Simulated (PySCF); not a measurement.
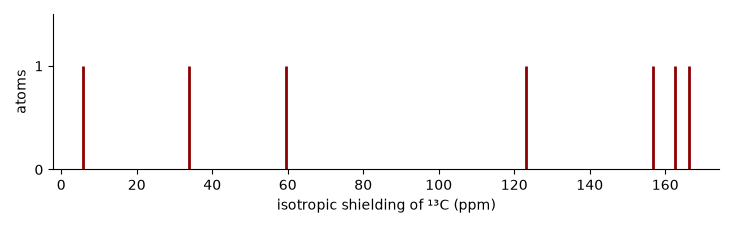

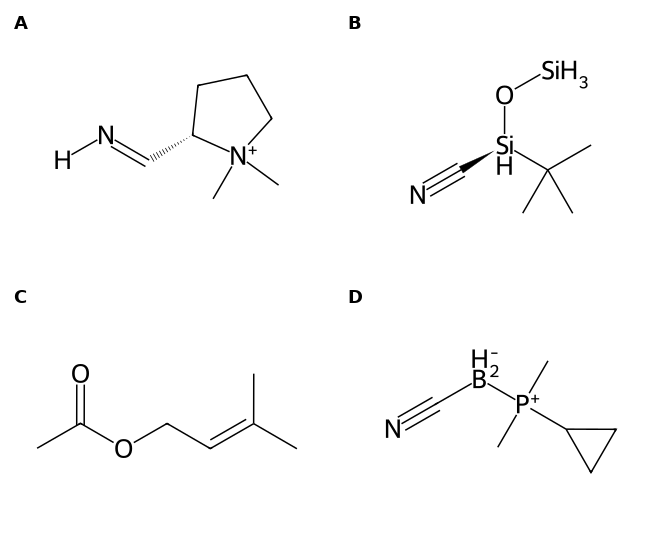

The sticks are computed shieldings of one of the molecules, for one fixed geometry (PBE0-D3(BJ)/def2-SVP) with near-equal lines merged to their mean. Low shielding means a high chemical shift. Method: GIAO PBE0/pcSseg-1 NMR shielding, non-relativistic, IEF-PCM dimethylsulfoxide (PySCF 2.14.0).

Question: Which molecule gives this pattern?

Answer: C, `CC(=O)OCC=C(C)C`. Its 7 C atoms give lines at 5.9, 33.9, 59.4, 123.1, 156.7, 162.6, 166.3 ppm.

Cost: 4 timed runs behind this (PBE0/pcSseg-1 NMR shielding) took 31 to 42 s of wall time each, on one thread of various AMD EPYC and Intel Xeon processors. Shared hosts.
